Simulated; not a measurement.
## Single-point calculation, with input and output: Hf

- system: Hf (Fm-3m, 1 atom in the cell)
- method: DFT, PBE, PAW with the program's default frozen-core files, scalar-relativistic, no spin polarisation

Its volume is 0.58 times that of the source entry. It belongs to a series of runs on one base structure; here: volume scaled by 0.585, to set the pressure. Figures and captions count atoms from 1; the log counts them from 0 in places.

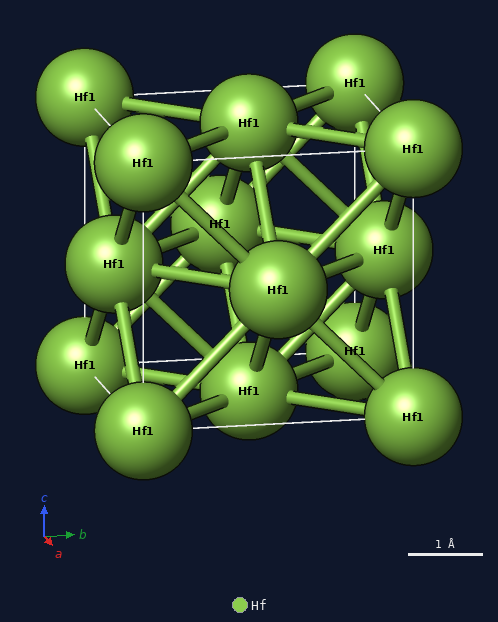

The structure (ball-and-stick view of the cell 4 times as large as that of the calculation, set on its symmetry axes, seen slightly off an axis; atoms are numbered from 1 in the order of the input). Near neighbours in the crystal (not all of them lie inside the picture): Hf has 12 Hf at 2.65 Å.

**Key numbers**

- outcome: converged
- space group (tolerance 0.01 Å): Fm-3m (225)
- electrons treated: 26
- free energy: −15718.6673 eV
- Fermi energy: 34.526 eV
- pressure: 136.14 GPa
- largest force (length of the vector): under 0.001 eV/Å
- hardware: 1 thread of Intel Xeon (Granite Rapids), 64 GiB of memory available, shared host
- wall time: 1.6 s
- peak memory: 0.35 GiB

**Remarks**

Spin–orbit coupling is left out, which matters for Hf. The cell is under a pressure of 136 GPa at this level, so it is not at its equilibrium volume.

**Input file**
```yaml
crystal:
  lattice:
    - [0.0, 1.8760184295, 1.8760184295]
    - [1.8760184295, 0.0, 1.8760184295]
    - [1.8760184295, 1.8760184295, 0.0]
  atoms:
    - { symbol: Hf, position: [0.0, 0.0, 0.0] }
kpoints:
  mp_grid: { grid: [18, 18, 18] }
scf:
  occupations: { method: fermi_dirac, width: 0.08 }
hamiltonian:
  xc: pbe
  pseudopotentials: { kind: paw }
output:
  forces: true
  stress: true
  eigenvalues: true
```

Launch command:
```bash
dft run input.yaml --threads 1 --pin off --max-ram 3584MiB --backend cpu --events-out ev --progress --plain --runs-dir out
```

**Output**
```
Engine: dft, x86_64-unknown-linux-gnu
Pseudopotentials: kind: paw
Pseudopotential: Hf, paw, valence charge 26, recommended cutoff 420 eV (normal), Hf.paw
Functional definition: PBE
  parameter kappa = 0.804
  parameter beta = 0.06672455060314922
  exchange = pbe_x(kappa = kappa, mu = beta*pi^2/3)
  correlation = pbe_c(beta = beta)
Crystal: 1 atoms, lattice volume = 13.205 Å³
Basis set: ecut = 420 eV, 259 PW (Γ), exchange–correlation on 36×36×36 points (8 copies of the dense FFT grid, shifted against one another)
Bands: 17, of which v1, the nominal top of the filled ones, is band 13 counted from 1 (12 counted from 0)
Symmetry: 48 space group operations
Space group: Fm-3m (ITA 225), of the structure as read, at distance tolerance 2.4e-5 Å
k-points: 195 of 5832
Non-local potential: Hf, projectors of the file, l = 0: 3, l = 1: 2, l = 2: 2, l = 3: 3
PAW form: soft (Blöchl's): semilocal exchange-correlation on the pseudo side does not see the compensation charge
PAW one-centre angular grid: Hf, 590 points (default); XC on 64 Gauss nodes
Initial density: superposition of atomic densities (neutral atoms: chi_scale 0, normalization atom), corrected by the library's trained network
Initial wavefunctions: pseudopotential atomic-orbital guess
Functional: x = pbe(κ = 0.804, μ = 0.2195149727645171), c = pbe(β = 0.06672455060314922)
SCF iter   1: F=—  HF=-15718.669636 eV  |F-HF|=—  |Δ(HF+E_count)|=         —  Δρ=8.48e-3  dr2=4.99e-3  ethr=1.77e-3  ⟨swp⟩=5.9  Hψ=16424  notcnv=0
preconditioner: auto → none  [metal: Δε(μ)=0.030 eV  Ē_g=20.582 eV  σ=0.080 eV  W_gap=0.09  n_scr=8 (ndim 8)  ℏωp=50.1 eV  f_vac=0.000  D(μ)=0.65/eV (n_scr^D=8)  sad-step TF]
SCF iter   2: F=—  HF=-15718.666143 eV  |F-HF|=—  |Δ(HF+E_count)|=   3.49e-3  Δρ=5.16e-3  dr2=2.06e-3  ethr=1.92e-5  ⟨swp⟩=2.7  Hψ=7691  notcnv=0
SCF iter   3: F=—  HF=-15718.667463 eV  |F-HF|=—  |Δ(HF+E_count)|=   1.32e-3  Δρ=1.80e-3  dr2=2.66e-4  ethr=7.92e-6  ⟨swp⟩=2.4  Hψ=5966  notcnv=0
SCF iter   4: F=—  HF=-15718.667258 eV  |F-HF|=—  |Δ(HF+E_count)|=   2.06e-4  Δρ=1.29e-4  dr2=5.13e-7  ethr=1.02e-6  ⟨swp⟩=2.5  Hψ=6228  notcnv=0
SCF iter   5: F=—  HF=-15718.667282 eV  |F-HF|=—  |Δ(HF+E_count)|=   2.41e-5  Δρ=2.99e-5  dr2=4.63e-8  ethr=1.97e-9  ⟨swp⟩=4.2  Hψ=9234  notcnv=0
SCF iter   6: F=—  HF=-15718.667282 eV  |F-HF|=—  |Δ(HF+E_count)|=   2.65e-7  Δρ=1.49e-5  dr2=8.05e-9  ethr=1.78e-10  ⟨swp⟩=9.5  Hψ=20275  notcnv=0
SCF iter   7: F=-15718.667282 eV  HF=-15718.667282 eV  |F-HF|=5.09e-11  |Δ(HF+E_count)|=   7.80e-8  Δρ=2.11e-6  dr2=1.67e-10  ethr=3.10e-11  ⟨swp⟩=5.8  Hψ=14404  notcnv=0
SCF 1 converged in 7 iterations: F = -15718.667282 eV  dr2 = 1.67e-10
  greatest PAW one-centre occupation: 0.998 electrons in one spin orbital (limit 2), on the Hf atom at site 0 (counted from 0), in its partial waves of l = 0
SCF converged after 7 iterations
Free energy (F): -15718.667282 eV
Harris-Foulkes:  -15718.667282 eV  (|F-HF|=5.09e-11)
Internal energy: -15718.653585 eV  (E = F + TS)
E sigma→0 (E₀):  -15718.660434 eV
Entropy (-TS):   -0.013697 eV (-13.697 meV/atom)
Fermi energy:    34.526191 eV
--- Per-component energies (eV) ---
  E_band       = 431.243689
  E_kinetic    = 452.854056
  E_local      = -3569.295124  (includes V_loc(G=0)·N_el)
  E_nonlocal   = -1241.008199
  E_hartree    = 1830.689694
  E_xc         = -309.656409
  E_vxc        = -278.904812  (∫ρ·V_xc dr)
  E_paw        = -6934.830331  (= ΣΔE_a)
  E_vpaw       = 1406.218420  (= ΣTr[D̂ρ^β])
  E_aug_tail   = -0.000001  (compensation charges beyond the density's cutoff)
  E_ewald      = -5947.407270
  E_smearing   = -0.013697  (= −TS)
  E_closure    = 0.000000  (closes the sum)
  Σ components = -15718.667282   (vs F -15718.667282, Δ=0.00e0)
--- Forces (eV/Å), atoms counted from 1 ---
  atom   1  Hf     0.00000000     0.00000000     0.00000000
  max |Σ_I F_I| component: 5.92e-31 eV/Å
--- Stress (GPa, compression-positive) ---
      136.142196      -0.000000       0.000000
       -0.000000     136.142196      -0.000000
       -0.000000       0.000000     136.142196
  P = ⅓ Tr σ = 136.1422 GPa (1361.422 kbar)
--- Band table (eV; the first three rows and the last of 195) ---
  k-point 0: bands = ["-26.9624", "6.1497", "6.1497", "6.1497", "23.3473", "23.5377", "23.5377", "23.5377", "23.8327", "23.8327", "23.8327", "26.1270", "35.6371", "35.6371", "35.6371", "40.8686", "40.8686"]
  k-point 1: bands = ["-26.9463", "6.0064", "6.1345", "6.1345", "23.3534", "23.5350", "23.5427", "23.5427", "23.8223", "23.8223", "23.8330", "26.3484", "35.4597", "35.7398", "35.7398", "40.7280", "40.7280"]
  k-point 2: bands = ["-26.8995", "5.6071", "6.0911", "6.0911", "23.3709", "23.5283", "23.5572", "23.5572", "23.7938", "23.7938", "23.8340", "26.9604", "35.0360", "36.0055", "36.0055", "40.4099", "40.4099"]
  k-point 194: bands = ["-26.2163", "3.3985", "3.7789", "4.6545", "23.5581", "23.5636", "23.5689", "23.6804", "23.6818", "23.6872", "23.7438", "30.8253", "33.2715", "35.0939", "38.5130", "46.4343", "50.6892"]
```
